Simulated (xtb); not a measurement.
# doublet SiH3S3F−: a chain of runs

Aim: a geometry optimisation (doublet SiH3S3F−, GFN2-xTB), then the harmonic vibrations (doublet SiH3S3F−, GFN2-xTB) of FH3S3Si. 

The results are computed with xtb 6.7.1.

7 further runs of the same task are left out: 7 set aside as unsound or not needed.

## (1) Starting point

SiH3S3F−: 8 atoms, total charge -1, spin state doublet. SMILES of the parent species: `F[Si](S)(S)S`. Geometry: a rough force-field guess. This is one conformer, not always the lowest. That shape belongs to the parent species and isn't relaxed for this state. The run starts from this shape.

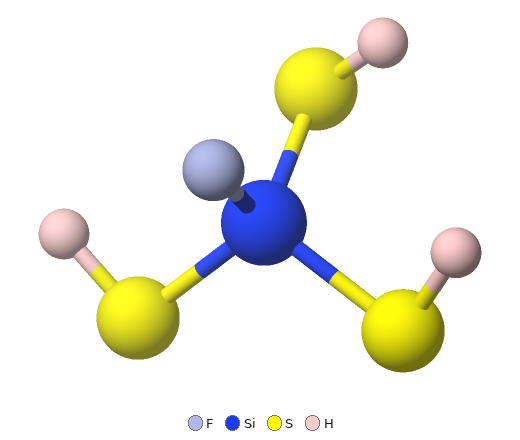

The structure, seen from a chosen angle (fluorine light blue, silicon blue, sulfur yellow, hydrogen pink).

## (2) A geometry optimisation at GFN2-xTB (run 1)

Input file xtb.inp:

```
$chrg -1
$spin 1
$end
```

Input file mol.xyz:

```xyz
8
FH3S3Si
F     -0.78870000     0.75680000     1.24070000
Si     0.14230000     0.20750000     0.11420000
S      2.13050000     0.44270000     0.72550000
S     -0.11240000     1.24000000    -1.72470000
S     -0.28200000    -1.86560000    -0.16010000
H      2.04640000    -0.29210000     1.84130000
H     -1.49410000     1.13350000    -1.69000000
H     -1.54980000    -1.68000000    -0.40260000
```

Command:

```sh
xtb mol.xyz --gfn 2 --input xtb.inp -o vtight > run.log
```

The log of the run:

```text
* xtb version 6.7.1
[...]
          :  # basis functions                  47          :
[...]
          :  # electrons                        33          :
[...]
          :  Hamiltonian                  GFN2-xTB          :
[...]
          :  net charge                         -1          :
          :  unpaired electrons                  1          :
[...]
   *** convergence criteria satisfied after 15 iterations ***
[...]
   *** GEOMETRY OPTIMIZATION CONVERGED AFTER 30 ITERATIONS ***
[...]
   *** convergence criteria satisfied after 3 iterations ***
[...]
         ::                     SUMMARY                     ::
         :::::::::::::::::::::::::::::::::::::::::::::::::::::
         :: total energy             -18.045627788397 Eh    ::
         :: gradient norm              0.000169708919 Eh/a0 ::
         :: HOMO-LUMO gap              2.820651539430 eV    ::
         ::.................................................::
         :: SCC energy               -18.094907703476 Eh    ::
         :: -> isotropic ES            0.134935697121 Eh    ::
         :: -> anisotropic ES         -0.010182015605 Eh    ::
         :: -> anisotropic XC         -0.005295234510 Eh    ::
         :: -> dispersion             -0.007927307002 Eh    ::
         :: repulsion energy           0.049279915078 Eh    ::
         :: add. restraining           0.000000000000 Eh    ::
         :: total charge              -1.000000000000 e     ::
         :::::::::::::::::::::::::::::::::::::::::::::::::::::
[...]
        17        1.0000           -0.1552061              -4.2234 (HOMO)
        18                         -0.0515491              -1.4027 (LUMO)
[...]
     #   Z          covCN         q      C6AA      α(0)
     1   9 F        0.705    -0.271    12.007     4.092
     2  14 Si       3.228     0.571   131.449    23.878
     3  16 S        1.801    -0.482   162.662    21.467
     4  16 S        1.770    -0.578   167.474    21.782
     5  16 S        1.738    -0.622   169.681    21.926
     6   1 H        0.923     0.139     1.468     1.894
     7   1 H        0.923     0.120     1.611     1.985
     8   1 H        0.923     0.122     1.598     1.977
[...]
     #   Z sym  total        # sym  WBO       # sym  WBO       # sym  WBO
 ---------------------------------------------------------------------------
     1   9 F    1.190 --     2 Si   1.091
     2  14 Si   3.255 --     1 F    1.091     3 S    0.878     4 S    0.671
                             5 S    0.615
     3  16 S    2.020 --     6 H    0.974     2 Si   0.878
     4  16 S    1.833 --     7 H    0.984     2 Si   0.671
     5  16 S    1.779 --     8 H    0.982     2 Si   0.615
     6   1 H    0.981 --     3 S    0.974
     7   1 H    0.986 --     4 S    0.984
     8   1 H    0.985 --     5 S    0.982
 ---------------------------------------------------------------------------
[...]
molecular dipole:
                 x           y           z       tot (Debye)
 q only:       -0.942      -0.731      -0.537
   full:       -1.271      -0.722      -0.211       3.754
molecular quadrupole (traceless):
[...]
          | TOTAL ENERGY              -18.045627788397 Eh   |
          | GRADIENT NORM               0.000169708919 Eh/α |
          | HOMO-LUMO GAP               2.820651539430 eV   |
           -------------------------------------------------
[...]
```

Standard error:

```text
normal termination of xtb
```

It also wrote xtbopt.xyz:

```text
8
 energy: -18.045627788397 gnorm: 0.000169708919 xtb: 6.7.1
F           -1.08460703372118        0.65417557867688        0.81204674590772
Si           0.06504159378741        0.09762391187457       -0.21091472785275
S            1.96702546371276        0.53113352687646        0.78015425712725
S           -0.04151372713138        2.00206853471788       -1.52163523595403
S           -0.20945956797801       -2.11226380697669        0.64964358351183
H            2.06100719867014       -0.69012793280418        1.27853394814490
H           -1.24915475550730        1.70136527920655       -1.97202582271630
H           -1.41613917183270       -2.24117509157132        0.12849725183167
```

Wall time 0.2 s (1 thread of Intel Xeon 6975P-C (Granite Rapids), shared host).

Steps, from the record of the run:

```csv
step,energy from the first frame kept (eV)
0,0.0000
2,-1.0693
4,-1.5894
6,-1.7055
8,-1.7747
10,-1.8278
12,-1.8454
14,-1.8512
16,-1.8532
18,-1.8560
20,-1.8588
22,-1.8591
24,-1.8594
26,-1.8594
28,-1.8595
29,-1.8595
```

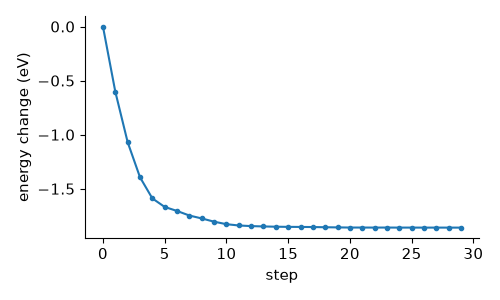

Energy along the run.

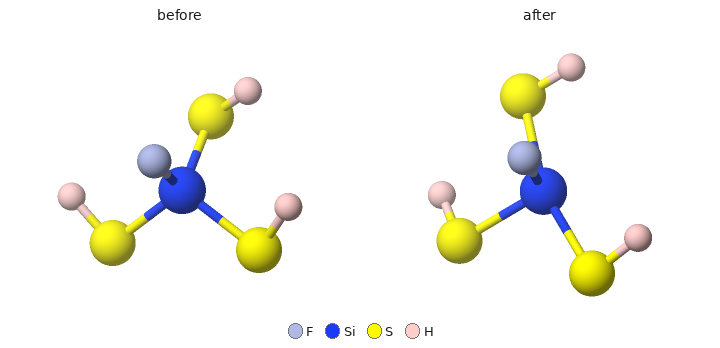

Before and after, at one scale.

After the run. Bond lengths: F1–Si2 1.636 Å, Si2–S3 2.188 Å, Si2–S4 2.314 Å, Si2–S5 2.387 Å, S3–H6 1.322 Å, S4–H7 1.324 Å, S5–H8 1.321 Å. Angles: F1–Si2–S3 105.1°, F1–Si2–S4 92.4°, F1–Si2–S5 90.5°, S3–Si2–S4 97.7°, S3–Si2–S5 96.9°, S4–Si2–S5 163.9°, Si2–S3–H6 92.8°, Si2–S4–H7 92.7°, Si2–S5–H8 93.0°.

## (3) Anion: the harmonic vibrations at GFN2-xTB (imaginary cutoff -50 1/cm) (run 2)

Input file .CHRG:

```
-1
```

Input file .UHF:

```
1
```

Input file xcontrol:

```
$thermo
   imagthr=-50
   sthr=150
$end
```

Input file input.xyz:

```xyz
8

F     -1.084607     0.654176     0.812047
Si     0.065042     0.097624    -0.210915
S      1.967025     0.531134     0.780154
S     -0.041514     2.002069    -1.521635
S     -0.209460    -2.112264     0.649644
H      2.061007    -0.690128     1.278534
H     -1.249155     1.701365    -1.972026
H     -1.416139    -2.241175     0.128497
```

Command:

```sh
xtb input.xyz --gfn 2 --input xcontrol --hess --parallel 1 > run.log 2> xtb.err
```

The log of the run (excerpt; [...] marks lines left out):

```text
* xtb version 6.7.1
[...]
          :  # basis functions                  47          :
[...]
          :  # electrons                        33          :
[...]
          :  Hamiltonian                  GFN2-xTB          :
[...]
          :  net charge                         -1          :
          :  unpaired electrons                  1          :
[...]
   *** convergence criteria satisfied after 14 iterations ***
[...]
         ::                     SUMMARY                     ::
         :::::::::::::::::::::::::::::::::::::::::::::::::::::
         :: total energy             -18.045627788187 Eh    ::
         :: gradient norm              0.000170024205 Eh/a0 ::
         :: HOMO-LUMO gap              2.820642615076 eV    ::
         ::.................................................::
         :: SCC energy               -18.094907619226 Eh    ::
         :: -> isotropic ES            0.134932709342 Eh    ::
         :: -> anisotropic ES         -0.010181922289 Eh    ::
         :: -> anisotropic XC         -0.005295063771 Eh    ::
         :: -> dispersion             -0.007927305526 Eh    ::
         :: repulsion energy           0.049279831039 Eh    ::
         :: add. restraining           0.000000000000 Eh    ::
         :: total charge              -1.000000000000 e     ::
         :::::::::::::::::::::::::::::::::::::::::::::::::::::
[...]
        17        1.0000           -0.1552061              -4.2234 (HOMO)
        18                         -0.0515489              -1.4027 (LUMO)
[...]
molecular dipole:
                 x           y           z       tot (Debye)
 q only:       -0.942      -0.731      -0.537
   full:       -1.271      -0.722      -0.211       3.754
molecular quadrupole (traceless):
[...]
          | TOTAL ENERGY              -18.045627788297 Eh   |
          | TOTAL ENTHALPY            -18.006827894365 Eh   |
          | TOTAL FREE ENERGY         -18.052705603490 Eh   |
          | GRADIENT NORM               0.000169840594 Eh/α |
[...]
```

Standard error:

```text
normal termination of xtb
```

Wall time 0.28 s (1 thread of Intel Xeon 6975P-C (Granite Rapids), shared host).

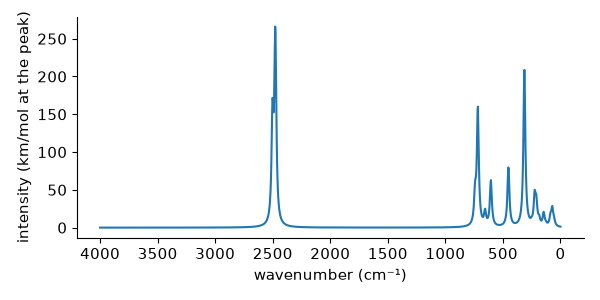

Harmonic infrared spectrum, unscaled, lines broadened by 10 cm⁻¹.

## (4) Results

```
                                       quantity          value
       run 1, GFN2-xTB: total energy at the end   -18.04563 Eh
   run 1, GFN2-xTB: HOMO energy (partly filled)       -4.22 eV
                   run 1, GFN2-xTB: LUMO energy       -1.40 eV
             run 1, GFN2-xTB: dispersion energy  -20.81 kJ/mol
run 1, GFN2-xTB: mean polarisability (D4 model)     99.0 bohr³
                            anion: total energy   -18.04563 Eh
             anion: HOMO energy (partly filled)       -4.22 eV
                             anion: LUMO energy       -1.40 eV
                       anion: dispersion energy  -20.81 kJ/mol
          anion: mean polarisability (D4 model)     99.0 bohr³
              anion: lowest harmonic wavenumber        55 cm⁻¹
             anion: highest harmonic wavenumber      2502 cm⁻¹
                       anion: zero-point energy    73.6 kJ/mol
```

What this shows: The optimisation (run 1, GFN2-xTB) took 30 steps and changed the energy by -1.859 eV. All 18 modes (anion) are real, so the shape is a minimum at this level.
